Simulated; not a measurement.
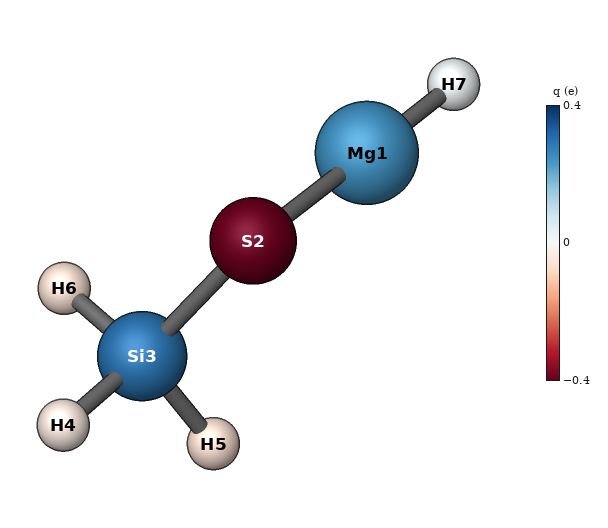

Atoms are coloured by their Mulliken charges. Computed geometry: PBE-D4/def2-SVP optimisation. No frequency run is at hand to confirm it as a minimum. Properties computed with RKS PBE-D4/def2-SVP.

Which atom carries the highest charge (most positive or least negative)?

Answer. Si3 (0.29 e).

And the lowest?

Answer. S2 (−0.39 e).

Give the Mulliken charges atom by atom.

| atom | value (e) |
| --- | --- |
| Mg1 | 0.24 |
| S2 | −0.39 |
| Si3 | 0.29 |
| H4 | −0.04 |
| H5 | −0.06 |
| H6 | −0.06 |
| H7 | 0.01 |

Mulliken values depend strongly on the basis set and can even reverse the polarity of a bond.

Time and hardware: the run behind this (7 atoms in its input) took 14 s of wall time on 2 threads of Intel Xeon 6975P-C. The host was shared, so the time is rough. The program was a development build.
